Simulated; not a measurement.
Molecular dynamics, with input and output: CH6NS (part 1 of 3)

System: CH6NS, multiplicity 2.
Method: UKS PBE0/def2-SVP.

It belongs to a series of runs on one base structure; here: dynamics from the highest image of the converged band. Figures and captions count atoms from 1; the log counts them from 0 in places.

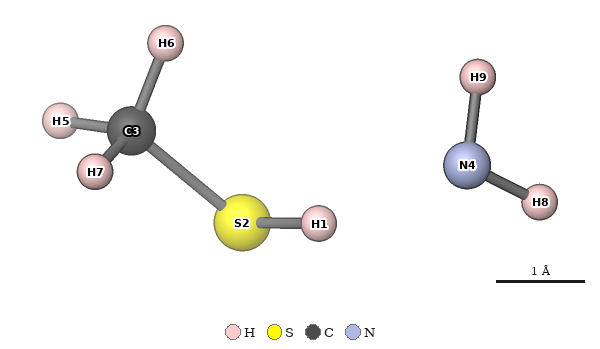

Figure 1. The starting structure (ball-and-stick view, seen at a tilt; atoms are numbered from 1 in the order of the input).

Input:
```yaml
crystal:
  periodic: [false, false, false]
  atoms:
    - { symbol: H, position_ang: [-0.481975, 0.723253, 0.389827] }
    - { symbol: S, position_ang: [-0.859515, 0.629394, -0.916129] }
    - { symbol: C, position_ang: [0.706711, -0.023828, -1.552926] }
    - { symbol: "N", position_ang: [-0.519088, 0.000947, 2.264386] }
    - { symbol: H, position_ang: [0.577334, -0.162166, -2.635385] }
    - { symbol: H, position_ang: [0.955507, -0.997891, -1.108239] }
    - { symbol: H, position_ang: [1.536456, 0.67843, -1.390501] }
    - { symbol: H, position_ang: [-1.435217, 0.182394, 2.704876] }
    - { symbol: H, position_ang: [-0.480314, -1.030431, 2.244191] }
magnetization:
  spin_polarized: true
  initial_magnetization: 1
basis:
  gaussian: { orbitals: def2-SVP }
hamiltonian:
  xc: pbe0
md:
  timestep: 0.5
  n_steps: 200
  ensemble: nve
  temperature: 100.0
  initial_velocities: maxwell_boltzmann
  seed: 11005
```

Launched with:
```bash
dft run input.yaml --threads 2 --pin off --max-ram 3072MiB --backend cpu --events-out ev --progress --plain --runs-dir out
```

The program's output:
```
Engine: dft, x86_64-unknown-linux-gnu
Functional definition: PBE0
  parameter a = 0.25
  parameter kappa = 0.804
  parameter beta = 0.06672455060314922
  exchange = (1 - a)*pbe_x(kappa = kappa, mu = beta*pi^2/3) + a*exact_x
  correlation = pbe_c(beta = beta)
826 factors; integrals over basis functions are off by at most 4.5e-4 eV
mean field evaluation 1: about -13430.8359 eV, gradient 4.9e1 eV
mean field evaluation 2: about -13328.7349 eV, gradient 1.0e2 eV
mean field evaluation 4: about -13443.5227 eV, gradient 2.0e1 eV
mean field evaluation 8: about -13445.7215 eV, gradient 3.2e-1 eV
mean field evaluation 16: about -13445.7410 eV, gradient 4.5e-3 eV
mean field -13445.74099429 eV, -494.1218676895 hartree, gradient 3.6e-5 eV, S^2 0.753534; 0 other end points of the search recorded, 0 dependent functions left out
the calculation of the forces begins
reference -13445.74101932 eV, -494.1218686093 hartree; 18, 17 occupied and 58, 59 virtual orbitals, 826 factors
md step     0: t =     0.00 fs  T =   100.0 K  F+E_penalty+E_count = -13445.74099429 eV  E_kin = 0.090482 eV  conserved = -13445.65051229 eV  (35 SCF iters)
these checks for a lower state are left out or cut short: starts, cluster_reference, orbital_swaps, neighbouring_geometries, increment
826 factors; integrals over basis functions are off by at most 4.5e-4 eV
mean field -13445.73937667 eV, -494.1218082433 hartree, gradient 1.2e-5 eV, S^2 0.753506; 0 other end points of the search recorded, 0 dependent functions left out
the calculation of the forces begins
reference -13445.73940168 eV, -494.1218091622 hartree; 18, 17 occupied and 58, 59 virtual orbitals, 826 factors
md step     1: t =     0.50 fs  T =    98.2 K  F+E_penalty+E_count = -13445.73937667 eV  E_kin = 0.088887 eV  conserved = -13445.65048919 eV  (30 SCF iters)
[... from here on the SCF iterations and repeated set-up lines of each step are left out, up to the last step ...]
md step     2: t =     1.00 fs  T =    93.2 K  F+E_penalty+E_count = -13445.73478515 eV  E_kin = 0.084372 eV  conserved = -13445.65041273 eV  (30 SCF iters)
md step     3: t =     1.50 fs  T =    86.3 K  F+E_penalty+E_count = -13445.72843194 eV  E_kin = 0.078121 eV  conserved = -13445.65031082 eV  (29 SCF iters)
md step     4: t =     2.00 fs  T =    79.2 K  F+E_penalty+E_count = -13445.72191498 eV  E_kin = 0.071691 eV  conserved = -13445.65022391 eV  (30 SCF iters)
md step     5: t =     2.50 fs  T =    73.4 K  F+E_penalty+E_count = -13445.71659330 eV  E_kin = 0.066407 eV  conserved = -13445.65018600 eV  (30 SCF iters)
md step     6: t =     3.00 fs  T =    69.5 K  F+E_penalty+E_count = -13445.71306537 eV  E_kin = 0.062858 eV  conserved = -13445.65020732 eV  (30 SCF iters)
md step     7: t =     3.50 fs  T =    67.1 K  F+E_penalty+E_count = -13445.71101148 eV  E_kin = 0.060742 eV  conserved = -13445.65026976 eV  (29 SCF iters)
md step     8: t =     4.00 fs  T =    65.3 K  F+E_penalty+E_count = -13445.70946800 eV  E_kin = 0.059130 eV  conserved = -13445.65033804 eV  (30 SCF iters)
md step     9: t =     4.50 fs  T =    63.0 K  F+E_penalty+E_count = -13445.70736801 eV  E_kin = 0.056990 eV  conserved = -13445.65037849 eV  (30 SCF iters)
md step    10: t =     5.00 fs  T =    59.3 K  F+E_penalty+E_count = -13445.70406574 eV  E_kin = 0.053692 eV  conserved = -13445.65037355 eV  (30 SCF iters)
md step    11: t =     5.50 fs  T =    54.5 K  F+E_penalty+E_count = -13445.69961777 eV  E_kin = 0.049292 eV  conserved = -13445.65032621 eV  (29 SCF iters)
md step    12: t =     6.00 fs  T =    49.2 K  F+E_penalty+E_count = -13445.69474720 eV  E_kin = 0.044492 eV  conserved = -13445.65025508 eV  (30 SCF iters)
md step    13: t =     6.50 fs  T =    44.6 K  F+E_penalty+E_count = -13445.69055812 eV  E_kin = 0.040373 eV  conserved = -13445.65018562 eV  (30 SCF iters)
md step    14: t =     7.00 fs  T =    42.0 K  F+E_penalty+E_count = -13445.68813587 eV  E_kin = 0.037994 eV  conserved = -13445.65014150 eV  (30 SCF iters)
md step    15: t =     7.50 fs  T =    42.0 K  F+E_penalty+E_count = -13445.68817069 eV  E_kin = 0.038033 eV  conserved = -13445.65013818 eV  (30 SCF iters)
md step    16: t =     8.00 fs  T =    44.8 K  F+E_penalty+E_count = -13445.69071158 eV  E_kin = 0.040533 eV  conserved = -13445.65017882 eV  (30 SCF iters)
md step    17: t =     8.50 fs  T =    49.6 K  F+E_penalty+E_count = -13445.69511684 eV  E_kin = 0.044864 eV  conserved = -13445.65025290 eV  (30 SCF iters)
md step    18: t =     9.00 fs  T =    55.1 K  F+E_penalty+E_count = -13445.70022394 eV  E_kin = 0.049886 eV  conserved = -13445.65033797 eV  (30 SCF iters)
md step    19: t =     9.50 fs  T =    60.0 K  F+E_penalty+E_count = -13445.70470586 eV  E_kin = 0.054300 eV  conserved = -13445.65040566 eV  (30 SCF iters)
md step    20: t =    10.00 fs  T =    63.1 K  F+E_penalty+E_count = -13445.70751564 eV  E_kin = 0.057084 eV  conserved = -13445.65043153 eV  (29 SCF iters)
md step    21: t =    10.50 fs  T =    63.9 K  F+E_penalty+E_count = -13445.70826223 eV  E_kin = 0.057856 eV  conserved = -13445.65040624 eV  (29 SCF iters)
md step    22: t =    11.00 fs  T =    63.0 K  F+E_penalty+E_count = -13445.70734720 eV  E_kin = 0.057005 eV  conserved = -13445.65034232 eV  (28 SCF iters)
md step    23: t =    11.50 fs  T =    61.3 K  F+E_penalty+E_count = -13445.70576385 eV  E_kin = 0.055493 eV  conserved = -13445.65027095 eV  (37 SCF iters)
md step    24: t =    12.00 fs  T =    60.1 K  F+E_penalty+E_count = -13445.70461505 eV  E_kin = 0.054388 eV  conserved = -13445.65022748 eV  (29 SCF iters)
md step    25: t =    12.50 fs  T =    60.1 K  F+E_penalty+E_count = -13445.70457198 eV  E_kin = 0.054339 eV  conserved = -13445.65023284 eV  (28 SCF iters)
md step    26: t =    13.00 fs  T =    61.1 K  F+E_penalty+E_count = -13445.70555416 eV  E_kin = 0.055272 eV  conserved = -13445.65028243 eV  (29 SCF iters)
md step    27: t =    13.50 fs  T =    62.4 K  F+E_penalty+E_count = -13445.70679699 eV  E_kin = 0.056447 eV  conserved = -13445.65034992 eV  (30 SCF iters)
md step    28: t =    14.00 fs  T =    62.8 K  F+E_penalty+E_count = -13445.70725216 eV  E_kin = 0.056850 eV  conserved = -13445.65040246 eV  (30 SCF iters)
md step    29: t =    14.50 fs  T =    61.5 K  F+E_penalty+E_count = -13445.70609358 eV  E_kin = 0.055677 eV  conserved = -13445.65041685 eV  (29 SCF iters)
md step    30: t =    15.00 fs  T =    58.2 K  F+E_penalty+E_count = -13445.70308238 eV  E_kin = 0.052695 eV  conserved = -13445.65038783 eV  (29 SCF iters)
md step    31: t =    15.50 fs  T =    53.4 K  F+E_penalty+E_count = -13445.69865806 eV  E_kin = 0.048331 eV  conserved = -13445.65032681 eV  (29 SCF iters)
md step    32: t =    16.00 fs  T =    48.1 K  F+E_penalty+E_count = -13445.69376765 eV  E_kin = 0.043513 eV  conserved = -13445.65025483 eV  (29 SCF iters)
md step    33: t =    16.50 fs  T =    43.5 K  F+E_penalty+E_count = -13445.68953802 eV  E_kin = 0.039344 eV  conserved = -13445.65019446 eV  (29 SCF iters)
md step    34: t =    17.00 fs  T =    40.6 K  F+E_penalty+E_count = -13445.68691814 eV  E_kin = 0.036755 eV  conserved = -13445.65016344 eV  (28 SCF iters)
md step    35: t =    17.50 fs  T =    40.0 K  F+E_penalty+E_count = -13445.68639575 eV  E_kin = 0.036225 eV  conserved = -13445.65017057 eV  (28 SCF iters)
md step    36: t =    18.00 fs  T =    41.6 K  F+E_penalty+E_count = -13445.68785747 eV  E_kin = 0.037644 eV  conserved = -13445.65021354 eV  (29 SCF iters)
md step    37: t =    18.50 fs  T =    44.6 K  F+E_penalty+E_count = -13445.69062784 eV  E_kin = 0.040349 eV  conserved = -13445.65027884 eV  (28 SCF iters)
md step    38: t =    19.00 fs  T =    47.9 K  F+E_penalty+E_count = -13445.69368732 eV  E_kin = 0.043343 eV  conserved = -13445.65034440 eV  (29 SCF iters)
md step    39: t =    19.50 fs  T =    50.4 K  F+E_penalty+E_count = -13445.69602202 eV  E_kin = 0.045636 eV  conserved = -13445.65038601 eV  (29 SCF iters)
md step    40: t =    20.00 fs  T =    51.5 K  F+E_penalty+E_count = -13445.69699970 eV  E_kin = 0.046613 eV  conserved = -13445.65038701 eV  (29 SCF iters)
md step    41: t =    20.50 fs  T =    51.1 K  F+E_penalty+E_count = -13445.69662208 eV  E_kin = 0.046275 eV  conserved = -13445.65034739 eV  (29 SCF iters)
md step    42: t =    21.00 fs  T =    50.0 K  F+E_penalty+E_count = -13445.69551551 eV  E_kin = 0.045229 eV  conserved = -13445.65028681 eV  (29 SCF iters)
md step    43: t =    21.50 fs  T =    49.1 K  F+E_penalty+E_count = -13445.69462239 eV  E_kin = 0.044386 eV  conserved = -13445.65023681 eV  (28 SCF iters)
md step    44: t =    22.00 fs  T =    49.2 K  F+E_penalty+E_count = -13445.69471631 eV  E_kin = 0.044492 eV  conserved = -13445.65022458 eV  (29 SCF iters)
md step    45: t =    22.50 fs  T =    50.5 K  F+E_penalty+E_count = -13445.69598730 eV  E_kin = 0.045730 eV  conserved = -13445.65025774 eV  (30 SCF iters)
md step    46: t =    23.00 fs  T =    52.6 K  F+E_penalty+E_count = -13445.69792502 eV  E_kin = 0.047605 eV  conserved = -13445.65032037 eV  (30 SCF iters)
md step    47: t =    23.50 fs  T =    54.3 K  F+E_penalty+E_count = -13445.69955934 eV  E_kin = 0.049177 eV  conserved = -13445.65038280 eV  (29 SCF iters)
md step    48: t =    24.00 fs  T =    54.7 K  F+E_penalty+E_count = -13445.69991430 eV  E_kin = 0.049497 eV  conserved = -13445.65041757 eV  (30 SCF iters)
md step    49: t =    24.50 fs  T =    53.1 K  F+E_penalty+E_count = -13445.69843420 eV  E_kin = 0.048023 eV  conserved = -13445.65041162 eV  (37 SCF iters)
md step    50: t =    25.00 fs  T =    49.5 K  F+E_penalty+E_count = -13445.69519379 eV  E_kin = 0.044825 eV  conserved = -13445.65036923 eV  (30 SCF iters)
md step    51: t =    25.50 fs  T =    44.8 K  F+E_penalty+E_count = -13445.69084070 eV  E_kin = 0.040534 eV  conserved = -13445.65030715 eV  (29 SCF iters)
md step    52: t =    26.00 fs  T =    39.9 K  F+E_penalty+E_count = -13445.68633879 eV  E_kin = 0.036092 eV  conserved = -13445.65024658 eV  (30 SCF iters)
md step    53: t =    26.50 fs  T =    35.8 K  F+E_penalty+E_count = -13445.68263565 eV  E_kin = 0.032430 eV  conserved = -13445.65020593 eV  (30 SCF iters)
md step    54: t =    27.00 fs  T =    33.3 K  F+E_penalty+E_count = -13445.68036996 eV  E_kin = 0.030174 eV  conserved = -13445.65019601 eV  (30 SCF iters)
md step    55: t =    27.50 fs  T =    32.6 K  F+E_penalty+E_count = -13445.67969861 eV  E_kin = 0.029481 eV  conserved = -13445.65021772 eV  (30 SCF iters)
md step    56: t =    28.00 fs  T =    33.2 K  F+E_penalty+E_count = -13445.68028269 eV  E_kin = 0.030021 eV  conserved = -13445.65026189 eV  (29 SCF iters)
md step    57: t =    28.50 fs  T =    34.4 K  F+E_penalty+E_count = -13445.68143508 eV  E_kin = 0.031124 eV  conserved = -13445.65031129 eV  (30 SCF iters)
md step    58: t =    29.00 fs  T =    35.4 K  F+E_penalty+E_count = -13445.68239449 eV  E_kin = 0.032049 eV  conserved = -13445.65034534 eV  (30 SCF iters)
md step    59: t =    29.50 fs  T =    35.7 K  F+E_penalty+E_count = -13445.68264790 eV  E_kin = 0.032300 eV  conserved = -13445.65034753 eV  (31 SCF iters)
md step    60: t =    30.00 fs  T =    35.2 K  F+E_penalty+E_count = -13445.68218228 eV  E_kin = 0.031868 eV  conserved = -13445.65031384 eV  (31 SCF iters)
md step    61: t =    30.50 fs  T =    34.6 K  F+E_penalty+E_count = -13445.68153845 eV  E_kin = 0.031281 eV  conserved = -13445.65025756 eV  (29 SCF iters)
md step    62: t =    31.00 fs  T =    34.7 K  F+E_penalty+E_count = -13445.68159747 eV  E_kin = 0.031392 eV  conserved = -13445.65020591 eV  (30 SCF iters)
md step    63: t =    31.50 fs  T =    36.4 K  F+E_penalty+E_count = -13445.68315866 eV  E_kin = 0.032971 eV  conserved = -13445.65018741 eV  (30 SCF iters)
md step    64: t =    32.00 fs  T =    40.1 K  F+E_penalty+E_count = -13445.68650340 eV  E_kin = 0.036287 eV  conserved = -13445.65021619 eV  (29 SCF iters)
md step    65: t =    32.50 fs  T =    45.2 K  F+E_penalty+E_count = -13445.69118084 eV  E_kin = 0.040897 eV  conserved = -13445.65028342 eV  (30 SCF iters)
md step    66: t =    33.00 fs  T =    50.6 K  F+E_penalty+E_count = -13445.69614294 eV  E_kin = 0.045781 eV  conserved = -13445.65036190 eV  (30 SCF iters)
md step    67: t =    33.50 fs  T =    55.0 K  F+E_penalty+E_count = -13445.70016056 eV  E_kin = 0.049740 eV  conserved = -13445.65042049 eV  (30 SCF iters)
md step    68: t =    34.00 fs  T =    57.3 K  F+E_penalty+E_count = -13445.70230495 eV  E_kin = 0.051866 eV  conserved = -13445.65043868 eV  (31 SCF iters)
md step    69: t =    34.50 fs  T =    57.3 K  F+E_penalty+E_count = -13445.70227114 eV  E_kin = 0.051857 eV  conserved = -13445.65041374 eV  (30 SCF iters)
md step    70: t =    35.00 fs  T =    55.3 K  F+E_penalty+E_count = -13445.70042907 eV  E_kin = 0.050070 eV  conserved = -13445.65035882 eV  (30 SCF iters)
md step    71: t =    35.50 fs  T =    52.3 K  F+E_penalty+E_count = -13445.69762512 eV  E_kin = 0.047329 eV  conserved = -13445.65029563 eV  (30 SCF iters)
md step    72: t =    36.00 fs  T =    49.3 K  F+E_penalty+E_count = -13445.69484430 eV  E_kin = 0.044598 eV  conserved = -13445.65024599 eV  (29 SCF iters)
md step    73: t =    36.50 fs  T =    47.1 K  F+E_penalty+E_count = -13445.69286517 eV  E_kin = 0.042640 eV  conserved = -13445.65022533 eV  (30 SCF iters)
md step    74: t =    37.00 fs  T =    46.2 K  F+E_penalty+E_count = -13445.69201410 eV  E_kin = 0.041775 eV  conserved = -13445.65023875 eV  (34 SCF iters)
md step    75: t =    37.50 fs  T =    46.2 K  F+E_penalty+E_count = -13445.69208310 eV  E_kin = 0.041803 eV  conserved = -13445.65028005 eV  (29 SCF iters)
md step    76: t =    38.00 fs  T =    46.5 K  F+E_penalty+E_count = -13445.69242982 eV  E_kin = 0.042097 eV  conserved = -13445.65033299 eV  (28 SCF iters)
md step    77: t =    38.50 fs  T =    46.3 K  F+E_penalty+E_count = -13445.69223588 eV  E_kin = 0.041860 eV  conserved = -13445.65037564 eV  (29 SCF iters)
md step    78: t =    39.00 fs  T =    44.7 K  F+E_penalty+E_count = -13445.69085237 eV  E_kin = 0.040465 eV  conserved = -13445.65038741 eV  (28 SCF iters)
md step    79: t =    39.50 fs  T =    41.7 K  F+E_penalty+E_count = -13445.68811863 eV  E_kin = 0.037761 eV  conserved = -13445.65035777 eV  (29 SCF iters)
md step    80: t =    40.00 fs  T =    37.8 K  F+E_penalty+E_count = -13445.68451860 eV  E_kin = 0.034225 eV  conserved = -13445.65029322 eV  (28 SCF iters)
md step    81: t =    40.50 fs  T =    34.1 K  F+E_penalty+E_count = -13445.68107109 eV  E_kin = 0.030853 eV  conserved = -13445.65021772 eV  (28 SCF iters)
md step    82: t =    41.00 fs  T =    31.8 K  F+E_penalty+E_count = -13445.67895449 eV  E_kin = 0.028791 eV  conserved = -13445.65016354 eV  (28 SCF iters)
md step    83: t =    41.50 fs  T =    31.9 K  F+E_penalty+E_count = -13445.67900971 eV  E_kin = 0.028854 eV  conserved = -13445.65015551 eV  (28 SCF iters)
md step    84: t =    42.00 fs  T =    34.4 K  F+E_penalty+E_count = -13445.68136065 eV  E_kin = 0.031163 eV  conserved = -13445.65019766 eV  (30 SCF iters)
md step    85: t =    42.50 fs  T =    38.8 K  F+E_penalty+E_count = -13445.68535254 eV  E_kin = 0.035081 eV  conserved = -13445.65027109 eV  (30 SCF iters)
md step    86: t =    43.00 fs  T =    43.7 K  F+E_penalty+E_count = -13445.68984033 eV  E_kin = 0.039496 eV  conserved = -13445.65034442 eV  (29 SCF iters)
md step    87: t =    43.50 fs  T =    47.8 K  F+E_penalty+E_count = -13445.69367105 eV  E_kin = 0.043281 eV  conserved = -13445.65038959 eV  (31 SCF iters)
md step    88: t =    44.00 fs  T =    50.5 K  F+E_penalty+E_count = -13445.69612099 eV  E_kin = 0.045728 eV  conserved = -13445.65039348 eV  (31 SCF iters)
md step    89: t =    44.50 fs  T =    51.7 K  F+E_penalty+E_count = -13445.69710669 eV  E_kin = 0.046746 eV  conserved = -13445.65036068 eV  (31 SCF iters)
md step    90: t =    45.00 fs  T =    51.7 K  F+E_penalty+E_count = -13445.69712221 eV  E_kin = 0.046814 eV  conserved = -13445.65030846 eV  (30 SCF iters)
md step    91: t =    45.50 fs  T =    51.6 K  F+E_penalty+E_count = -13445.69697320 eV  E_kin = 0.046714 eV  conserved = -13445.65025872 eV  (30 SCF iters)
md step    92: t =    46.00 fs  T =    52.2 K  F+E_penalty+E_count = -13445.69743311 eV  E_kin = 0.047203 eV  conserved = -13445.65023038 eV  (30 SCF iters)
md step    93: t =    46.50 fs  T =    53.8 K  F+E_penalty+E_count = -13445.69894238 eV  E_kin = 0.048708 eV  conserved = -13445.65023419 eV  (29 SCF iters)
md step    94: t =    47.00 fs  T =    56.5 K  F+E_penalty+E_count = -13445.70143687 eV  E_kin = 0.051167 eV  conserved = -13445.65027003 eV  (29 SCF iters)
md step    95: t =    47.50 fs  T =    59.7 K  F+E_penalty+E_count = -13445.70435025 eV  E_kin = 0.054024 eV  conserved = -13445.65032672 eV  (30 SCF iters)
md step    96: t =    48.00 fs  T =    62.3 K  F+E_penalty+E_count = -13445.70679362 eV  E_kin = 0.056409 eV  conserved = -13445.65038440 eV  (30 SCF iters)
md step    97: t =    48.50 fs  T =    63.5 K  F+E_penalty+E_count = -13445.70787025 eV  E_kin = 0.057450 eV  conserved = -13445.65042019 eV  (29 SCF iters)
md step    98: t =    49.00 fs  T =    62.6 K  F+E_penalty+E_count = -13445.70703413 eV  E_kin = 0.056618 eV  conserved = -13445.65041646 eV  (36 SCF iters)
md step    99: t =    49.50 fs  T =    59.7 K  F+E_penalty+E_count = -13445.70435959 eV  E_kin = 0.053990 eV  conserved = -13445.65036967 eV  (30 SCF iters)
md step   100: t =    50.00 fs  T =    55.6 K  F+E_penalty+E_count = -13445.70058793 eV  E_kin = 0.050293 eV  conserved = -13445.65029504 eV  (30 SCF iters)
md step   101: t =    50.50 fs  T =    51.6 K  F+E_penalty+E_count = -13445.69688505 eV  E_kin = 0.046663 eV  conserved = -13445.65022239 eV  (29 SCF iters)
md step   102: t =    51.00 fs  T =    48.8 K  F+E_penalty+E_count = -13445.69437920 eV  E_kin = 0.044196 eV  conserved = -13445.65018293 eV  (30 SCF iters)
md step   103: t =    51.50 fs  T =    48.1 K  F+E_penalty+E_count = -13445.69368264 eV  E_kin = 0.043489 eV  conserved = -13445.65019320 eV  (30 SCF iters)
md step   104: t =    52.00 fs  T =    49.1 K  F+E_penalty+E_count = -13445.69463884 eV  E_kin = 0.044393 eV  conserved = -13445.65024628 eV  (30 SCF iters)
md step   105: t =    52.50 fs  T =    51.0 K  F+E_penalty+E_count = -13445.69642746 eV  E_kin = 0.046112 eV  conserved = -13445.65031595 eV  (30 SCF iters)
md step   106: t =    53.00 fs  T =    52.6 K  F+E_penalty+E_count = -13445.69796509 eV  E_kin = 0.047594 eV  conserved = -13445.65037077 eV  (30 SCF iters)
```

Time and hardware: the PBE0/def2-SVP dynamics run behind this (9 atoms in its input) needed 5.3 min on 2 threads of Intel Xeon Platinum 8488C (Sapphire Rapids), with a peak memory of 0.2 GiB. The host was shared, and the program was a development build.
